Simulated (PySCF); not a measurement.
**C$_{5}$H$_{11}$BOSi: density, localisation and related maps**

The calculation's input:

```
{"job": {"kind": "nmr", "xc": "PBE0", "basis": "pcSseg-1"}, "charge": 0, "multiplicity": 1}
B      2.798130     0.438449    -0.039586
C      1.509189    -0.221707    -0.547809
C      0.240650     0.604860    -0.851276
C     -0.756344    -0.027906     0.134303
C     -1.705572     0.869312     0.937099
O     -2.845646     0.134093     0.492531
C     -2.053611    -0.652945    -0.396004
Si     0.614957    -1.083312     0.946628
H      3.779861    -0.196083     0.033938
H      2.799651     1.550108     0.328094
H      1.671174    -0.984597    -1.309819
H      0.391135     1.661155    -0.628341
H     -0.080162     0.519864    -1.890277
H     -1.604572     0.847463     2.026059
H     -1.743047     1.910816     0.596531
H     -2.194002    -1.724304    -0.225441
H     -2.276885    -0.420669    -1.444308
H      0.472341    -2.537833     0.864286
H      0.972948    -0.677513     2.305817
```

Command:

```sh
OMP_NUM_THREADS=1 python probes_run.py task.json out
```

Geometry: GFN2-xTB.

Level of theory: PBE0/pcSseg-1, SCF density, gas phase, non-relativistic (PySCF).

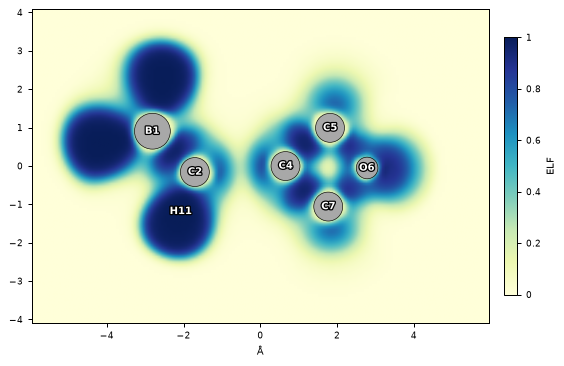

Figure 1. Electron localisation function on the plane of atoms B1, C2 and H11. Grey discs cover the atomic cores.

Question: What does the map show?

Answer: The section cuts through B, C, O and H sites.
C–O (1.43 Å): the ELF peaks at about 0.90 between the atoms, as expected for a shared but strongly polarised pair.
C–C (1.53 Å): the ELF peaks at about 0.95 between the atoms, as expected for localised, covalent bonding.
C–B (1.53 Å): the ELF peaks at about 0.95 between the atoms; localised, covalent bonding.
C–H (1.09 Å): the ELF climbs to about 1 towards the hydrogen, as it does in any bond to H; an ordinary covalent bond to hydrogen.
The ELF also peaks beside O6, away from the bonds: lone-pair regions.

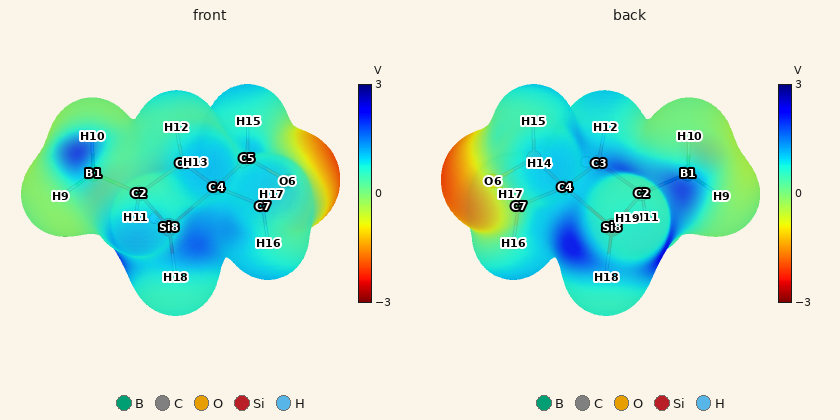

Figure 2. The molecular electrostatic potential painted on the density surface at 0.004 e/bohr³, seen from the front and from behind; red is negative and blue positive.

Question: Which sites attract a positive test charge, and which a negative one?

Answer: A positive charge is drawn to the negative regions and a negative charge to the positive ones. The most negative region (about −2.0 V) lies over O6, the most positive (about +2.2 V) over Si8. O6 is a likely acceptor of a hydrogen bond.

Timing: the PBE0/pcSseg-1 NMR shielding run behind this (19 atoms in its input) took 58 s on one thread of Intel Xeon Platinum 8259CL, with a peak memory of 0.88 GiB. The host was shared with other jobs.
